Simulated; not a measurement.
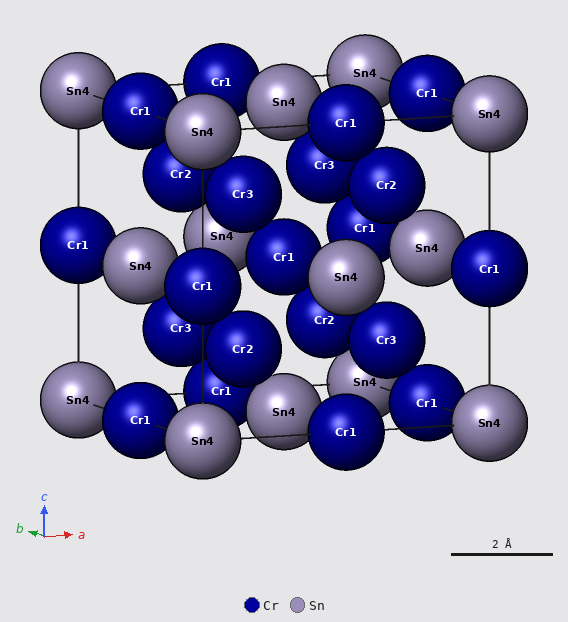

**Figure 1.** The structure as given in the input (spheres-only view of the cell 4 times as large as that of the calculation, set on its symmetry axes, seen slightly off an axis; atoms are numbered from 1 in the order of the input).

## Run report: Cr$_{3}$Sn, single-point calculation

System: Cr$_{3}$Sn (Fm-3m, 4 atoms in the cell).
Method: DFT, PBE, paw_fr, spin-orbit coupling.

The structure was made by swapping elements on the sites of another compound; it need not be a known phase. The run did not end well. Figures and captions count atoms from 1; the log counts them from 0 in places.

### Input file
```yaml
crystal:
  lattice:
    - [0.0, 3.0963914552, 3.0963914552]
    - [3.0963914552, 0.0, 3.0963914552]
    - [3.0963914552, 3.0963914552, 0.0]
  atoms:
    - { symbol: Cr, position: [0.5, 0.5, 0.5], spin: 2.59, spin_axis: [0, 0, -1] }
    - { symbol: Cr, position: [0.25, 0.25, 0.25], spin: 2.32, spin_axis: [0, 0, 1] }
    - { symbol: Cr, position: [0.75, 0.75, 0.75], spin: 2.32, spin_axis: [0, 0, 1] }
    - { symbol: Sn, position: [0.0, 0.0, 0.0] }
basis:
  ecutwfc: 420
kpoints:
  mp_grid: { grid: [14, 14, 14] }
hamiltonian:
  xc: pbe
  pseudopotentials: { kind: paw_fr }
scf:
  occupations: { method: gaussian, width: 0.1 }
output:
  forces: true
  eigenvalues: true
  stress: true
magnetization:
  noncollinear: true
  spin_orbit: true
```

Machine: 1 thread of Arm Neoverse V2, 24 GiB of memory available, shared host.

Launched with:
```bash
dft run input.yaml --threads 1 --pin off --max-ram 2560MiB --backend cpu --events-out ev --progress --plain --runs-dir out
```

### What the program printed
```
Warning: output.stress: scf.convergence.dr2_threshold = 1e-7 eV (the SCF's general default) is looser than the 4e-10 eV advised for a printed stress (1e-10 eV for each atom of the cell: 4). What an SCF threshold leaves in a stress goes as its square root, and in the free energy as the threshold itself, and one threshold admits the most on a small cell: of the crystals measured, under no hybrid functional and no lock of the moments, on runs that ended without the residual-converged pass, on stresses that held no estimate of that error, the worst erred by over 100 MPa in a component at 1e-7 eV an atom and by under 5 at 1e-10. Set scf.convergence.dr2_threshold to 4e-10 eV or tighter. The threshold is an SCF's pass mark: one that does not reach it within its budget of iterations ends unconverged, or closes short of it on a stop that the run arms, and scf.convergence.dr2_threshold's page says what that costs each kind of run
Engine: dft, aarch64-unknown-linux-gnu
Pseudopotentials: kind: paw_fr
Pseudopotential: Cr, paw_fr, valence charge 14, recommended cutoff 420 eV (normal), Cr.paw#standard-fr
Pseudopotential: Sn, paw_fr, valence charge 14, recommended cutoff 420 eV (normal), Sn.paw#standard-fr
Functional definition: PBE
  parameter kappa = 0.804
  parameter beta = 0.06672455060314922
  exchange = pbe_x(kappa = kappa, mu = beta*pi^2/3)
  correlation = pbe_c(beta = beta)
Crystal: 4 atoms, lattice volume = 59.374 Å³
Basis set: ecut = 420 eV, 1211 PW (Γ), exchange–correlation on 60×60×60 points (8 copies of the dense FFT grid, shifted against one another)
Bands: 68, of which v1, the nominal top of the filled ones, is band 56 counted from 1 (55 counted from 0)
Symmetry: 8 space group operations + 8 with time reversal
Magnetic group: BNS 139.537 (UNI 1197), of the structure as read, at distance tolerance 3.9e-5 Å
k-points: 244 of 2744 (time reversal used)
Projection manifold: j_resolved (fully-relativistic pseudo-atomic orbitals)
Non-local potential: Cr, projectors of the file, l = 0: 3, l = 1: 4, l = 2: 6, l = 3: 2
Non-local potential: Sn, projectors of the file, l = 0: 2, l = 1: 4, l = 2: 4, l = 3: 4
PAW form: soft (Blöchl's): semilocal exchange-correlation on the pseudo side does not see the compensation charge
PAW one-centre angular grid: Cr, 590 points (default); XC on 64 Gauss nodes
PAW one-centre angular grid: Sn, 590 points (default); XC on 64 Gauss nodes
Initial density: superposition of atomic densities (chi_scale 0.1, normalization cell)
Starting moments: Σ|m| = 7.23 μB on 3 of 4 sites
Initial wavefunctions: pseudopotential atomic-orbital guess
Functional: x = pbe(κ = 0.804, μ = 0.2195149727645171), c = pbe(β = 0.06672455060314922)
SCF iter   1: F=—  HF=-16162.124897 eV  |F-HF|=—  |Δ(HF+E_count)|=         —  Δρ=1.79e-1  dr2=1.84e1  dr2_m=2.93e0  ethr=3.10e-3  |M|=1.97e0 ∫|m|=5.20e0 μB  |m|>n=0.0e0 m-floor=0.0e0 τ_xc=0.0e0 mc-row=0.0e0  β_m=0.30  ⟨swp⟩=6.7  Hψ=78545  notcnv=0
preconditioner: auto → Kerker (q_TF=auto, 2.702 Å⁻¹)  [metal: Δε(μ)=0.004 eV  Ē_g=10.646 eV  σ=0.100 eV  W_gap=0.02  n_scr=14 (ndim 8)  ℏωp=27.3 eV  f_vac=0.000  D(μ)=3.60/eV (n_scr^D=26)]
spin=Noncollinear: Kerker preconditioning applied to the charge; magnetization (m_x, m_y, m_z) channels mix plain (no charge-response kernel on spin).
SCF iter   2: F=—  HF=-16159.381778 eV  |F-HF|=—  |Δ(HF+E_count)|=    2.74e0  Δρ=9.03e-2  dr2=5.53e0  dr2_m=3.22e-1  ethr=3.10e-3  |M|=1.94e0 ∫|m|=6.36e0 μB  |m|>n=0.0e0 m-floor=0.0e0 τ_xc=4.0e-4 mc-row=0.0e0  β_m=0.30  ⟨swp⟩=3.1  Hψ=35939  notcnv=0  defer=930
SCF iter   3: F=—  HF=-16159.159495 eV  |F-HF|=—  |Δ(HF+E_count)|=   2.22e-1  Δρ=9.78e-2  dr2=7.06e0  dr2_m=5.44e-1  ethr=3.10e-3  |M|=2.00e0 ∫|m|=5.69e0 μB  |m|>n=0.0e0 m-floor=0.0e0 τ_xc=1.3e-3 mc-row=0.0e0  β_m=0.30  ⟨swp⟩=3.1  Hψ=26271  notcnv=0  defer=938
SCF iter   4: F=—  HF=-16158.755769 eV  |F-HF|=—  |Δ(HF+E_count)|=   4.04e-1  Δρ=2.51e-2  dr2=2.27e-1  dr2_m=3.66e-2  ethr=3.10e-3  |M|=1.99e0 ∫|m|=6.47e0 μB  |m|>n=0.0e0 m-floor=0.0e0 τ_xc=8.7e-4 mc-row=0.0e0  β_m=1.00  ⟨swp⟩=3.2  Hψ=25023  notcnv=0  defer=885
```

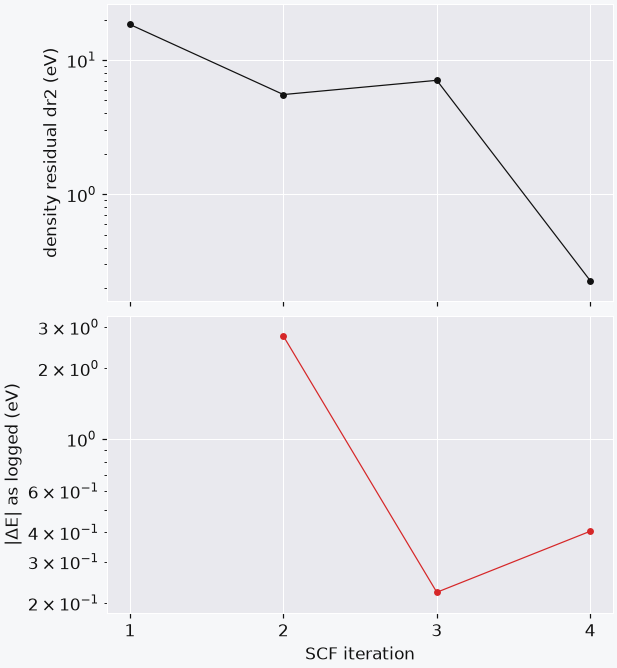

**Figure 2.** Convergence of the self-consistent field: density residual dr2 and size of the energy change against the SCF iteration. The run ended after 4 iterations.

```
Error: SIGTERM received: cancelled by the caller after 4 completed SCF iterations
```

### What the run reported

| quantity | value |
| --- | --- |
| outcome | stopped at the time limit |
| space group (tolerance 0.01 Å) | Fm-3m (225) |
| wall time | 2.5 min |
| peak memory | 1.6 GiB |

### Diagnosis

Settings chosen away from the usual ones: hamiltonian.pseudopotentials set to {"kind": "paw_fr"}; magnetization set to {"noncollinear": true, "spin_orbit": true} (from {"spin_polarized": true}). The run was cut off by its time limit, so the output is incomplete. Warnings of the run: the SCF threshold is looser than advised for the printed stress.
